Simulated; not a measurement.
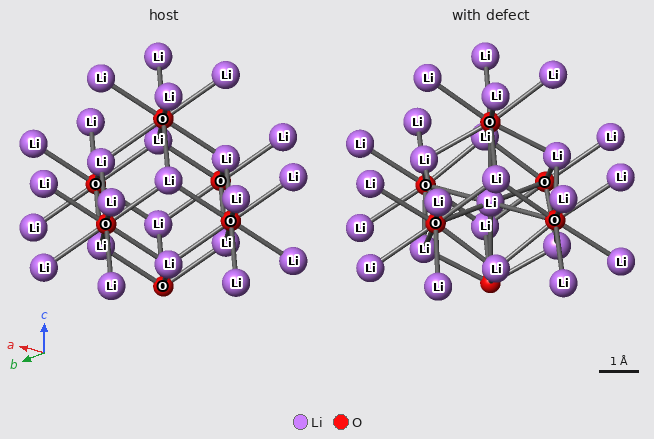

Left: perfect Li2O. Right: the same region with one point defect, after relaxing the atoms in a supercell of 96 sites. A ball-and-stick model of the atoms within 3.8 Å of one point, seen from a free direction.

Computed with DFT, PBEsol, PAW, plane waves. (plane-wave cutoff 420 eV; k-point mesh 1 × 1 × 1; mesh shifted by (0.25, 0.25, 0.25); no spin polarisation) Fermi-Dirac smearing of 0.01 eV. A uniform background neutralises the charged cell. The axes drawn are those of the host's conventional cell.

Which defect is it?

An extra lithium atom is put between the host's atoms (an interstitial).

The charge state of the cell is +1.

What does the relaxation do around it?

The Li atom starts with 8 Li at 1.98 to 1.99 Å, 6 O at 2.29 Å around its place and ends with 8 Li at 2.11 to 2.12 Å, 6 O at 2.19 to 2.20 Å. Of the host's atoms, a lithium atom moves furthest from its site, by 0.14 Å.

Limits of the set-up: the cell is charged, on a uniform background, and energies carry no finite-size correction.

Cost: the PBEsol relaxation behind this (97 atoms in its input) needed 30 s of wall time on 7 threads of Arm Neoverse V2. Command: `dft run in.yaml --threads 7 --pin off --max-ram 13300MiB --runs-dir r --events-out ev --progress --plain`. The machine was shared, so the time is rough. The program was a development build.
